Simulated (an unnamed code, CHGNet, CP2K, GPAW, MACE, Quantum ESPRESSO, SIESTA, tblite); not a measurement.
**Twisted 2H-MoTe2/1T-TiSe2 bilayer, 21.79° (42 atoms): forces by two methods**

2H-MoTe2 (a = 3.52 Å) under 1T-TiSe2 (a = 3.54 Å), bilayer, commensurate cell of 7 unit cells a layer, twist 21.79 deg, both strained to the mean lattice constant; facing planes 3.34 Å apart; 16 Å of vacuum; layers as built, displaced by a Gaussian of 0.01 Å. Then every atom was moved at random, 0.03 Å r.m.s. a Cartesian component.

Two calculations on one geometry. First: machine-learned interatomic potential MACE MP-0b2 small, trained on PBE(+U) plane-wave data (MACE MP-0b2 small). Second: Kohn-Sham DFT, PBE, PAW, plane waves (unnamed code; cutoff 420 eV, Γ point, fermi-dirac smearing of 0.05 eV; PAW set soft_2).

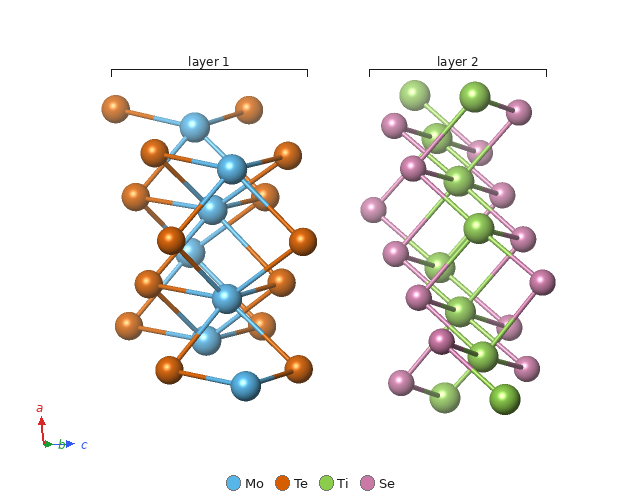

The structure (molybdenum blue, tellurium orange, titanium green, selenium pink). Some periodic images of atoms are drawn too.

Cell vectors (Å):

```
9.339 0.000 0.000
-4.670 8.088 0.000
0.000 0.000 26.040
```

Atom, position (Å) and force of the first calculation (eV/Å):

```
1 Mo 0.655 1.954 9.754 0.226 -0.364 1.016
2 Te 2.006 0.356 11.634 -0.097 0.175 -0.668
3 Te 2.016 0.358 8.014 0.000 0.102 -0.315
4 Mo 0.017 5.326 9.753 0.294 0.581 0.632
5 Te 1.362 3.841 11.582 -0.150 -0.037 0.134
6 Te 1.320 3.844 7.963 0.483 0.047 -0.409
7 Mo 4.027 0.801 9.787 -0.216 -0.249 0.472
8 Te 0.648 7.299 11.579 0.045 -0.133 -0.116
9 Te 0.661 7.345 7.984 -0.125 -0.251 -0.391
10 Mo 3.385 4.245 9.816 -0.785 0.343 0.048
11 Te 4.658 2.699 11.598 0.011 -0.107 0.715
12 Te 4.629 2.761 8.063 0.256 -0.412 -1.522
13 Mo 2.642 7.736 9.756 0.284 -0.167 0.807
14 Te 3.971 6.139 11.633 0.109 0.446 -0.289
15 Te 4.036 6.171 8.007 -0.425 -0.016 -0.567
16 Mo 6.626 3.024 9.806 0.487 0.284 0.262
17 Te 8.005 1.549 11.623 0.109 -0.227 -0.295
18 Te 8.028 1.565 7.993 -0.307 -0.049 -0.677
19 Mo -3.360 6.516 9.788 0.019 0.359 1.091
20 Te -1.966 4.988 11.581 -0.117 -0.013 0.064
21 Te -2.007 5.014 8.056 -0.104 -0.332 -0.952
22 Ti -2.033 5.762 16.479 0.210 -0.167 0.339
23 Se -0.638 7.340 17.983 -0.227 -0.104 0.518
24 Se -0.002 5.413 14.959 -0.073 -0.161 -0.170
25 Ti 4.671 8.078 16.495 -0.130 0.120 0.106
26 Se 1.254 1.585 18.117 0.363 -0.233 -0.409
27 Se -2.657 7.686 15.007 -0.068 0.064 -0.247
28 Ti 0.702 3.416 16.458 0.096 0.101 0.227
29 Se 2.035 5.001 18.044 -0.150 0.000 0.004
30 Se 2.681 3.082 14.922 0.061 -0.092 0.138
31 Ti 1.292 6.886 16.488 0.389 0.146 -0.092
32 Se 7.341 0.379 18.030 -0.001 -0.065 0.024
33 Se 3.333 6.557 14.926 0.037 0.008 0.321
34 Ti 3.365 1.142 16.478 -0.066 0.306 0.091
35 Se 4.714 2.688 18.060 -0.220 -0.076 0.064
36 Se 5.361 0.766 14.903 -0.083 0.068 0.272
37 Ti 4.046 4.625 16.525 -0.419 -0.053 -0.132
38 Se 5.313 6.116 18.044 0.198 0.319 0.296
39 Se 5.978 4.238 14.994 0.129 -0.021 -0.466
40 Ti 6.676 2.328 16.510 0.028 -0.206 0.032
41 Se -1.278 3.792 18.039 -0.145 0.299 0.043
42 Se -0.672 1.972 14.947 0.071 -0.231 0.002
```

Q: Give the forces of the second method.

Atom and force (eV/Å):

```
1 0.286 -0.586 1.020
2 -0.132 0.294 -0.714
3 -0.077 0.192 -0.381
4 0.219 1.034 0.617
5 -0.123 -0.037 0.198
6 0.614 0.053 -0.409
7 -0.592 -0.300 0.467
8 0.087 -0.149 -0.069
9 -0.069 -0.268 -0.414
10 -1.155 0.236 -0.082
11 0.101 -0.151 0.720
12 0.374 -0.580 -1.519
13 0.638 -0.455 0.875
14 0.172 0.528 -0.401
15 -0.512 0.074 -0.592
16 0.702 0.634 0.190
17 0.021 -0.235 -0.373
18 -0.412 -0.064 -0.695
19 0.257 0.439 1.073
20 -0.238 -0.159 0.119
21 -0.167 -0.536 -1.010
22 0.105 -0.582 0.240
23 -0.271 0.186 0.780
24 -0.014 0.213 -0.249
25 -0.405 -0.276 0.074
26 0.396 0.150 -0.363
27 -0.035 0.259 -0.223
28 0.323 -0.838 0.218
29 -0.176 0.350 0.101
30 -0.020 0.206 0.130
31 0.177 -0.823 -0.043
32 0.118 0.244 0.108
33 0.066 0.300 0.358
34 0.211 -0.266 -0.106
35 -0.257 0.057 0.164
36 -0.240 0.427 0.215
37 -0.500 -0.429 -0.234
38 0.319 0.599 0.503
39 0.290 0.230 -0.607
40 0.076 -0.607 0.143
41 -0.316 0.665 0.194
42 0.156 -0.032 -0.025
```

The two sets differ by 218 meV/Å r.m.s., 50 % of the r.m.s. force of the unnamed-code run. Machine-learned potentials mimic data converged in k, so the reference's own k-point error enters their differences. The runs have no spin polarisation, so moments on Ti can't form, and no Hubbard term. The electronic-structure runs sample only Γ, in a cell whose shortest periodic width is 8 Å, which is coarse for a cell with partly filled levels.

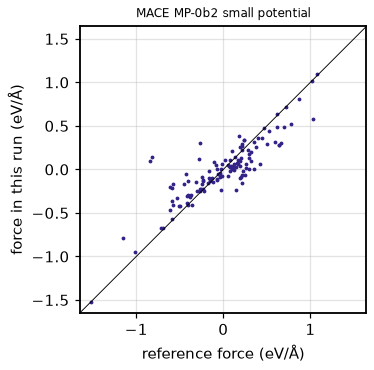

Force components against those of the reference; the line marks equality.

Wall times in the study that this comes from, which may hold more runs than are used here (TiTe2MoSe2, 42 atoms), on shared hosts:

| program | run | level | k-mesh | cutoff | hardware | wall time |
| --- | --- | --- | --- | --- | --- | --- |
| unnamed code | SCF | PBE | 1×1×1 | 420 eV | 8 threads of Arm Neoverse V2 | 19 s |

[Logs are printed without paths, hosts, clocks, repeated set-up lines and the standing remarks that a program may print on its own settings, such as how far it seeks lower states.]

[Hosts, paths, dates, database ids (printed as entryN), source tags and the programs' standing remarks are cut or masked in the printed files.]

[This study's Quantum ESPRESSO runs used version 7.5.]
